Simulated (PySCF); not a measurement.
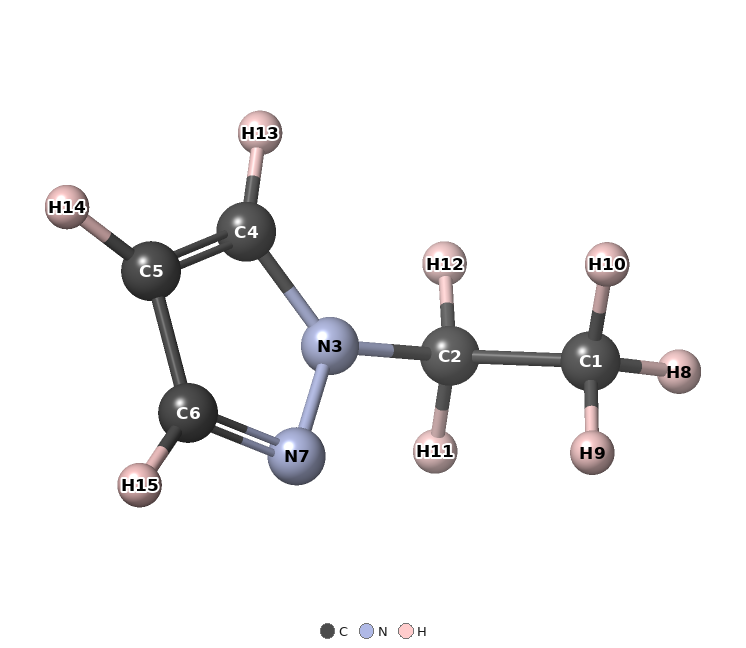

The geometry was computed by an optimisation with PBE0-D3(BJ)/def2-SVP. No frequency run is at hand to confirm it as a minimum. Level of theory: B3LYP/pcJ-1 indirect spin-spin coupling, non-relativistic, gas phase (PySCF 2.14.0). Isotopes: 13C, 1H, 15N.

Give the spin–spin coupling constants of these pairs, with the number of bonds between them: N3/C4, N3/N7, C2/N7, N3/H13, N3/C5, N3/H11, C4/N7, N7/H15, C1/N7, N3/H8, N7/H12.

| pair | bonds apart | J (Hz) |
| --- | --- | --- |
| N3, C4 | 1 | −14.5 |
| N3, N7 | 1 | −13.0 |
| C2, N7 | 2 | −7.3 |
| N3, H13 | 2 | −5.1 |
| N3, C5 | 2 | −6.6 |
| N3, H11 | 2 | 1.9 |
| C4, N7 | 2 | 1.2 |
| N7, H15 | 2 | −14.4 |
| C1, N7 | 3 | −0.9 |
| N3, H8 | 3 | −6.8 |
| N7, H12 | 3 | −4.2 |

The B3LYP/pcJ-1 indirect spin-spin coupling run behind this (15 atoms in its input) took 56 s of wall time on one thread (processor not recorded).
